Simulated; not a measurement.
## SrCl₂: single-point calculation

SrCl₂ (Fm-3m, 3 atoms in the cell), computed with DFT PBE, scalar-relativistic, plane waves, PAW, no spin polarisation.

It belongs to a series of runs on one base structure; here: volume 29.091 Å³/atom. Figures and captions count atoms from 1; the log counts them from 0 in places.

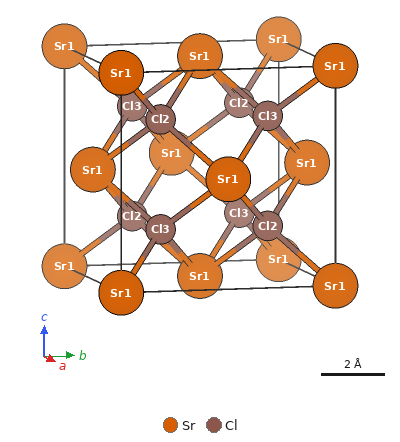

Fig. 1: The structure (ball-and-stick view of the cell 4 times as large as that of the calculation, set on its symmetry axes, seen slightly off an axis; atoms are numbered from 1 in the order of the input). An atom can appear more than once, as a periodic image. Near neighbours in the periodic cell (some may lie outside the picture): Sr has 8 Cl at 3.05 Å; Cl has 4 Sr at 3.05 Å.

### The input
```yaml
crystal:
  lattice:
    - [0.0, 3.5206059981, 3.5206059981]
    - [3.5206059981, 0.0, 3.5206059981]
    - [3.5206059981, 3.5206059981, 0.0]
  atoms:
    - { symbol: Sr, position: [0.0, 0.0, 0.0] }
    - { symbol: Cl, position: [0.25, 0.25, 0.25] }
    - { symbol: Cl, position: [0.75, 0.75, 0.75] }
basis:
  ecutwfc: 420
  ecutrho_ratio: 4
kpoints:
  mp_grid: { grid: [8, 8, 8] }
hamiltonian:
  xc: pbe
scf:
  occupations: { method: gaussian, width: 0.05 }
output:
  forces: true
  stress: true
  eigenvalues: true
```

Command:
```bash
dft run input.yaml --threads 8 --pin off --max-ram 15360MiB --backend cpu --events-out ev --progress --plain --runs-dir out
```

### Log
```
Engine: dft, aarch64-unknown-linux-gnu
Pseudopotentials: kind: paw
Pseudopotential: Sr, paw, valence charge 10, recommended cutoff 420 eV (normal), Sr.paw
Pseudopotential: Cl, paw, valence charge 7, recommended cutoff 420 eV (normal), Cl.paw
Functional definition: PBE
  parameter kappa = 0.804
  parameter beta = 0.06672455060314922
  exchange = pbe_x(kappa = kappa, mu = beta*pi^2/3)
  correlation = pbe_c(beta = beta)
Crystal: 3 atoms, lattice volume = 87.273 Å³
Basis set: ecut = 420 eV, 1687 PW (Γ), exchange–correlation on 72×72×72 points (8 copies of the dense FFT grid, shifted against one another)
Bands: 16, of which v1, the nominal top of the filled ones, is band 12 counted from 1 (11 counted from 0)
Symmetry: 48 space group operations
Space group: Fm-3m (ITA 225), of the structure as read, at distance tolerance 4.4e-5 Å
k-points: 29 of 512
Non-local potential: Sr, projectors of the file, l = 0: 3, l = 1: 2, l = 2: 2
Non-local potential: Cl, projectors of the file, l = 0: 2, l = 1: 2, l = 2: 2
PAW form: soft (Blöchl's): semilocal exchange-correlation on the pseudo side does not see the compensation charge
PAW one-centre angular grid: Sr, 110 points (default); XC on 64 Gauss nodes
PAW one-centre angular grid: Cl, 110 points (default); XC on 64 Gauss nodes
Initial density: superposition of atomic densities (neutral atoms: chi_scale 0, normalization atom), corrected by the library's trained network
Initial wavefunctions: pseudopotential atomic-orbital guess
Functional: x = pbe(κ = 0.804, μ = 0.2195149727645171), c = pbe(β = 0.06672455060314922)
SCF iter   1: F=—  HF=-5710.730807 eV  |F-HF|=—  |Δ(HF+E_count)|=         —  Δρ=3.74e-4  dr2=9.30e-5  ethr=1.77e-3  ⟨swp⟩=9.4  Hψ=3378  notcnv=0
preconditioner: auto → none  [insulator: Δε(μ)=5.235 eV  Ē_g=14.009 eV  σ=0.050 eV  W_gap=1.00  n_scr=14 (ndim 8)  ℏωp=18.6 eV  f_vac=0.095  D(μ)=0.00/eV (n_scr^D=0)  ε∞_Penn≈2.8]
SCF iter   2: F=—  HF=-5710.731940 eV  |F-HF|=—  |Δ(HF+E_count)|=   1.13e-3  Δρ=2.10e-4  dr2=2.55e-5  ethr=3.88e-7  ⟨swp⟩=3.3  Hψ=1380  notcnv=0
SCF iter   3: F=—  HF=-5710.731958 eV  |F-HF|=—  |Δ(HF+E_count)|=   1.71e-5  Δρ=1.15e-4  dr2=4.22e-6  ethr=1.06e-7  ⟨swp⟩=2.0  Hψ=643  notcnv=0
SCF iter   4: F=—  HF=-5710.731994 eV  |F-HF|=—  |Δ(HF+E_count)|=   3.62e-5  Δρ=3.23e-5  dr2=9.38e-7  ethr=1.76e-8  ⟨swp⟩=2.0  Hψ=787  notcnv=0
SCF iter   5: F=—  HF=-5710.731994 eV  |F-HF|=—  |Δ(HF+E_count)|=   1.54e-7  Δρ=1.54e-5  dr2=1.99e-7  ethr=3.91e-9  ⟨swp⟩=2.8  Hψ=720  notcnv=0
SCF iter   6: F=-5710.731994 eV  HF=-5710.731994 eV  |F-HF|=1.44e-8  |Δ(HF+E_count)|=   2.28e-8  Δρ=6.37e-6  dr2=3.20e-8  ethr=4.17e-10  ⟨swp⟩=6.8  Hψ=2234  notcnv=0
SCF 1 converged in 6 iterations: F = -5710.731994 eV  dr2 = 3.20e-8
  greatest PAW one-centre occupation: 0.986 electrons in one spin orbital (limit 2), on the Sr atom at site 0 (counted from 0), in its partial waves of l = 0
```

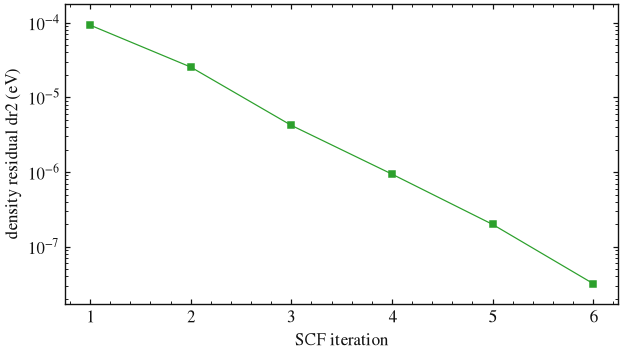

Fig. 2: Convergence of the self-consistent field: density residual dr2 against the SCF iteration. The residual falls at every step.

```
SCF converged after 6 iterations
Free energy (F): -5710.731994 eV
Harris-Foulkes:  -5710.731994 eV  (|F-HF|=1.44e-8)
Internal energy: -5710.731994 eV  (E = F + TS)
E sigma→0 (E₀):  -5710.731994 eV
Fermi energy:    5.459316 eV
--- Per-component energies (eV) ---
  E_band       = -153.005697
  E_kinetic    = 567.696034
  E_local      = -1198.713451  (includes V_loc(G=0)·N_el)
  E_nonlocal   = 258.719570
  E_hartree    = 330.680286
  E_xc         = -388.729301
  E_vxc        = -407.546706  (∫ρ·V_xc dr)
  E_paw        = -4013.333819  (= ΣΔE_a)
  E_vpaw       = -34.525495  (= ΣTr[D̂ρ^β])
  E_aug_tail   = 0.000179  (compensation charges beyond the density's cutoff)
  E_ewald      = -1267.051491
  E_smearing   = -0.000000  (= −TS)
  E_closure    = -0.000000  (closes the sum)
  Σ components = -5710.731994   (vs F -5710.731994, Δ=0.00e0)
--- Forces (eV/Å), atoms counted from 1 ---
  atom   1  Sr    -0.00000000     0.00000000     0.00000000
  atom   2  Cl     0.00000000    -0.00000000    -0.00000000
  atom   3  Cl    -0.00000000     0.00000000    -0.00000000
  max |Σ_I F_I| component: 1.16e-18 eV/Å
--- Stress (GPa, compression-positive) ---
       -0.000313       0.000000       0.000000
        0.000000      -0.000313      -0.000000
       -0.000000       0.000000      -0.000313
  P = ⅓ Tr σ = -0.0003 GPa (-0.003 kbar)
--- Band table (eV; the first three rows and the last of 29) ---
  k-point 0: bands = ["-30.0750", "-12.0586", "-12.0586", "-12.0586", "-10.3747", "-9.5813", "0.8166", "0.8166", "0.8166", "2.5174", "2.5174", "2.5174", "8.0771", "8.9506", "8.9506", "11.7679"]
  k-point 1: bands = ["-30.0746", "-12.1029", "-12.0604", "-12.0604", "-10.2952", "-9.6131", "0.8719", "0.8719", "0.9178", "2.3378", "2.4354", "2.4354", "8.4219", "9.0667", "9.0667", "11.0175"]
  k-point 2: bands = ["-30.0736", "-12.1957", "-12.0646", "-12.0646", "-10.1274", "-9.6762", "1.0237", "1.0237", "1.1573", "1.9555", "2.2279", "2.2279", "9.1841", "9.3140", "9.3140", "10.5444"]
  k-point 28: bands = ["-30.0714", "-12.2284", "-12.2284", "-12.0877", "-9.7718", "-9.7718", "0.4726", "0.7045", "1.6803", "1.6803", "2.5488", "2.7444", "9.0603", "9.8136", "9.9951", "9.9951"]
```

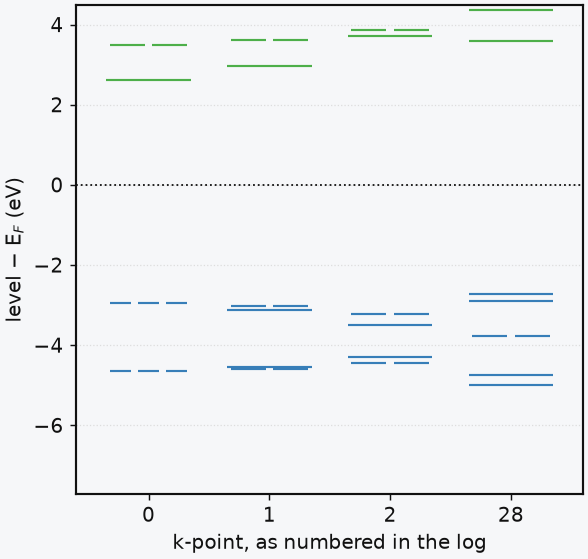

Fig. 3: Kohn–Sham levels near the Fermi level (dotted) at the few k-points that the log prints; levels within 0.02 eV of each other stand side by side. Among these points the highest filled and lowest empty levels are 5.33 eV apart; the gap on the full mesh, 5.24 eV, has an edge at a point that isn't printed.

### Results in brief

| quantity | value |
| --- | --- |
| outcome | converged |
| space group (tolerance 0.01 Å) | Fm-3m (225) |
| electrons treated | 24 |
| free energy | −5710.7320 eV |
| Fermi energy | 5.459 eV |
| gap on the k-point mesh | 5.24 eV |
| pressure | 0.00 GPa |
| largest force (length of the vector) | under 0.001 eV/Å |
| hardware | 8 threads of Arm Neoverse V2, 24 GiB of memory available, shared host |
| wall time | 0.53 s (CPU time 2.9 s) |
| peak memory | 0.39 GiB |
